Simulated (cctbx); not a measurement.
# What bonding does to the structure factors of Ge

Ge in the cubic space group Fd3̄m, a = 5.658 Å. Static structure factors of the conventional cell, from a density by PBE in GPAW (a 900 eV cutoff and 11 × 11 × 11 k-points), are set against those of free spherical atoms at the same places.

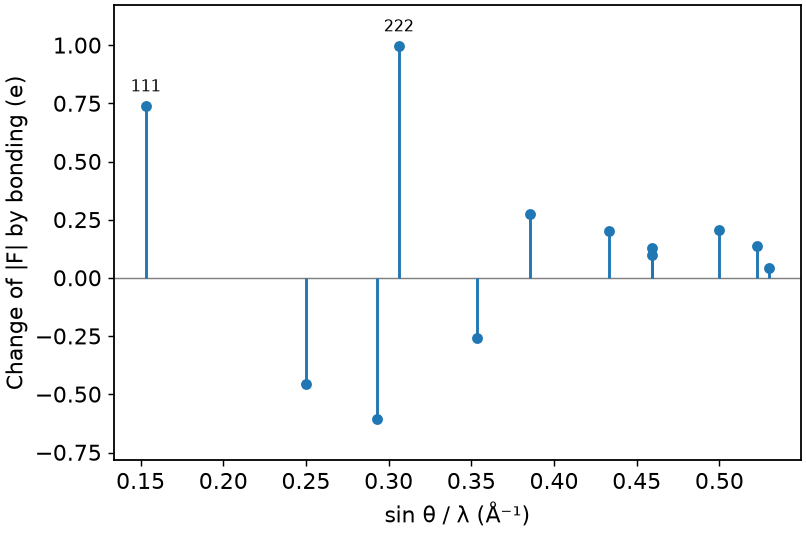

The largest change is on 222, which superposed free atoms leave at 0.00 e and the crystal lifts to 1.00 e. Past 0.35 Å⁻¹ no reflection shown changes by more than 0.28 e. The outer electrons, which bonding moves, are spread out in space, so they scatter to low angles; the compact cores rule the rest.

Values given without a source come from calculations.

Wall times in the study that this comes from, which may hold more runs than are used here (Ge), on shared hosts:

| program | run | level | atoms | k-mesh | cutoff | hardware | wall time |
| --- | --- | --- | --- | --- | --- | --- | --- |
| GPAW | SCF and density | PBE | 2 | 11×11×11 | 900 eV | 4 MPI ranks of Arm Neoverse N1 | 16 s |
| cctbx | structure factors | – | – | – | – | 1 thread of Arm Neoverse N1 | 0.45 s |

Each time is that of one step. Some steps read the files of earlier runs, which need not all be listed here.
